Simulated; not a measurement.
# One crystal, many levels of theory: SbAs (honeycomb multilayer), part 2 of 2

Wanted: a ladder of band gaps for SbAs (honeycomb multilayer), from density functionals to G0W0.

Density functionals, hybrids and G0W0, plane waves, PAW. Known limits of the many-body steps: finite bands, screening cutoff and k mesh; no spin-orbit coupling in G0W0; screening cutoff under 40 eV in some runs.

So far. Step 3 (PBE+SOC on the 6×6×1 mesh): Over mesh and listed points the gap is 0.858 eV, from k = Γ to k = (0.000, 0.333, 0.000). The least direct gap found is 1.359 eV, at k = Γ. PBE+SOC against PBE: 0.858 − 1.051 = −0.193 eV, with the same mesh, set of files (read in its fully relativistic form for the spin-orbit run) and cutoff, and both edges at the same k points.

### Step 5. G0W0@PBE, 6×6×1 mesh, 559 empty bands, screening to 65 eV, PAW set soft_1 files

G0W0 replaces the xc potential by a self-energy built once from the orbitals of the start. Levels are corrected in the window of bands that the input names, at points of the mesh.

This step: G0W0 on PBE, plane waves, PAW; PAW set soft_1.

input.yaml reads:

```yaml
crystal:
  lattice:
    - [3.8319398262, 0.0, 0.0]
    - [-1.9159699131, 3.3185572352, 0.0]
    - [0.0, 0.0, 37.0]
  atoms:
    - { symbol: As, position: [0.3333333333, 0.6666666667, 0.4474723202] }
    - { symbol: Sb, position: [0.6666666667, 0.3333333333, 0.4064877876] }
    - { symbol: As, position: [0.6666666667, 0.3333333333, 0.5935122124] }
    - { symbol: Sb, position: [0.3333333333, 0.6666666667, 0.5525328029] }
  periodic: [true, true, false]
kpoints:
  mp_grid: { grid: [6, 6, 1] }
hamiltonian:
  xc: pbe
  pseudopotentials: { kind: paw, paw: { folder: soft_1 } }
scf:
  occupations: { method: fixed }
  convergence: { dr2_threshold: 1.0e-10 }
gw:
  n_empty_bands: 559
  ecut_chi: 65.0
  qp_bands: [v2, c2]
  qp_kpoints: band_edges
  screening: { model: contour_deformation }
```

The run is started by

```console
> dft run input.yaml --threads 4 --pin off --max-ram 17510MiB --backend cpu --events-out ev --progress --plain --runs-dir out
```

Numbers of over 12 decimals in the logs are rounded to 6 here.

What it wrote:

```text
[...]
Crystal: 4 atoms, lattice volume = 470.511 Å³
Basis set: ecut = 420 eV, 9147 PW (Γ)
Bands: 36, of which v1, the nominal top of the filled ones, is band 30 counted from 1 (29 counted from 0)
Symmetry: 6 space group operations
[...]
k-points: 7 of 36 (time reversal used)
[...]
1    32     -2.7900    -8.7585    -3.4098   -12.5695  0.7345    -2.3831    -2.3887  root
[...]
6    29     -6.9029   -14.9523     1.7399   -12.7367  0.6937    -7.3855    -7.3786  root
     6    30     -6.5619   -14.9830     1.5490   -12.9947  0.7047    -7.0083    -7.0012  root
     6    31     -3.7079    -7.1414    -3.0446   -10.4093  0.7411    -3.4832    -3.4845  root
     6    32     -3.1988    -7.5360    -3.2071   -11.0259  0.7322    -2.9132    -2.9159  root
[key lines of the parts left out:]
SCF converged after 15 iterations
Free energy (F): -22681.185622 eV
Fermi energy:    -4.972510 eV
```

Run time: 17 min. Hardware: 4 threads of Arm Neoverse N1, shared host; peak memory 7.1 GiB.

Numbers from this step:

```yaml
bands_summed: 589
plane_waves_in_the_screening_matrix: 595
g0w0_gap_over_the_corrected_points: 1.624 eV
k_of_the_valence_top: 0, 0, 0
k_of_the_conduction_bottom: 0, 0.3333, 0
starting_gap_on_the_mesh: 1.051 eV
z_at_the_valence_top: 0.7301
z_at_the_conduction_bottom: 0.7465
least_direct_g0w0_gap_over_the_corrected_points: 2.319 eV
```

Over 6 of 7 irreducible mesh points the G0W0 gap is 1.624 eV, from k = Γ to k = (0.000, 0.333, 0.000). The PBE gap of this run on the mesh is 1.051 eV. The two states that bound the G0W0 gap lie that far apart at the start, so the correction of the gap is 1.624 − 1.051 = +0.573 eV. The program's warnings for this run: metallic iterate.

### Step 6. The ladder

Each gap is the least one over the points named; times are wall times on shared hosts, not benchmarks. A G0W0 time includes the run's own self-consistent start. Runs with listed points see these and the mesh alone, so an edge that moves elsewhere is missed. Rows marked * are further runs, not shown as steps, whose inputs differ from the G0W0 step on the same start in the columns given; solver thresholds can differ too.

```
    level   mesh       files, cutoff  bands summed, screening                          points  gap (eV)  valence top      conduction bottom  least direct gap (eV)     time
      PBE  6×6×1  soft_1 PAW, 420 eV                        -                   mesh and path     1.051            Γ  (0.000, 0.333, 0.000)                  1.477     17 s
  PBE+SOC  6×6×1  soft_1 PAW, 420 eV                        -          mesh and listed points     0.858            Γ  (0.000, 0.333, 0.000)                  1.359     53 s
    HSE06  6×6×1  soft_1 PAW, 420 eV                        -          mesh and listed points     1.554            Γ  (0.000, 0.333, 0.000)                  2.023  4.8 min
G0W0@PBE*  6×6×1  soft_1 PAW, 420 eV               260, 36 eV  6 of 7 irreducible mesh points     1.455            Γ  (0.000, 0.333, 0.000)                  2.209  3.4 min
 G0W0@PBE  6×6×1  soft_1 PAW, 420 eV               589, 65 eV  6 of 7 irreducible mesh points     1.624            Γ  (0.000, 0.333, 0.000)                  2.319   17 min
```

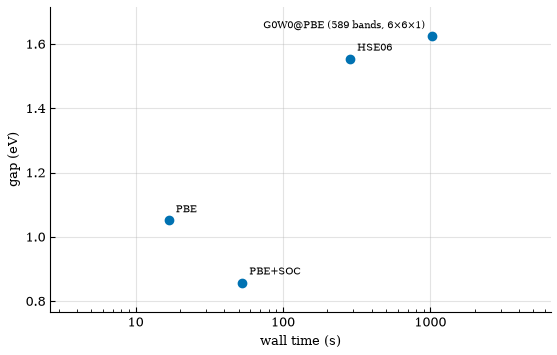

Gap against wall time for the runs shown as steps.

### Step 7. Results

| Property | Result |
| --- | --- |
| PBE, over mesh and path | 1.051 eV |
| PBE+SOC, over mesh and listed points | 0.858 eV |
| HSE06, over mesh and listed points | 1.554 eV |
| G0W0@PBE (589 bands, 6×6×1), over 6 of 7 irreducible mesh points | 1.624 eV |
| known limits | finite bands, screening cutoff and k mesh; no spin-orbit coupling in G0W0; screening cutoff under 40 eV in some runs |

In words: The rows run from 0.858 eV (PBE+SOC) to 1.624 eV (G0W0@PBE (589 bands, 6×6×1)). They differ in bands and screening cutoff of G0W0 and the points over which the gap was sought as well as in level, so only pairs that share these are like for like. PBE+SOC against PBE: 0.858 − 1.051 = −0.193 eV, with the same mesh, set of files (read in its fully relativistic form for the spin-orbit run) and cutoff, and both edges at the same k points. The spin-orbit run sees mesh and listed points alone, so its gap is an upper bound: the coupling can move an edge off these points, the more so as this crystal has no centre of inversion, and the change over the zone, its sign included where it is small, is not known. HSE06 against PBE: 1.554 − 1.051 = +0.503 eV, with the same mesh, files and cutoff, and both edges at the same k points. G0W0@PBE (589 bands, 6×6×1) moves the gap of its own start on the mesh by 1.624 − 1.051 = +0.573 eV, between the same two levels. Both edges that PBE shows over mesh and path lie at k points where levels were corrected. Levels at other points were not corrected, so a lower G0W0 gap elsewhere in the zone is not ruled out. What spin-orbit coupling does to the G0W0 levels was not computed, so no sum with the G0W0 gap is formed. For G0W0@PBE: from 260 bands and 36 eV to 589 bands and 65 eV the gap moves by 1.624 − 1.455 = +0.169 eV; bands and screening cutoff rise together, so their parts are not told apart. Two runs can't test a law of convergence, so the limit is not known. For G0W0@PBE (589 bands, 6×6×1): the program's warnings for this run: metallic iterate. For the further run with 260 bands on the 6×6×1 mesh, the program warns: metallic iterate. The G0W0 runs are scalar-relativistic. No pair of G0W0 runs that differ in the mesh alone is shown (6×6×1 is a supercell whose nearest images lie 23 Å apart), so the error from the mesh is not known here. G0W0 is shown with one set of atomic data (soft_1 PAW), so the error from the files is not known here. A screening cutoff under 40 eV is crude: G0W0@PBE with 260 bands at 36 eV.

[Paths, hosts, dates, memory and timing lines, banners, echoed tables and standing remarks are left out of the program output.]

[Logs are printed without paths, hosts, clocks, repeated set-up lines and the standing remarks that a program may print on its own settings, such as how far it seeks lower states.]

[Runs of the session that timed out or met a known fault of the program may be left out.]

[Cells called generated may have been cut or substituted from an entry of the Crystallography Open Database or the Materials Project.]

[Hosts, paths, dates, database ids (printed as entryN), source tags and the programs' standing remarks are cut or masked in the printed files.]
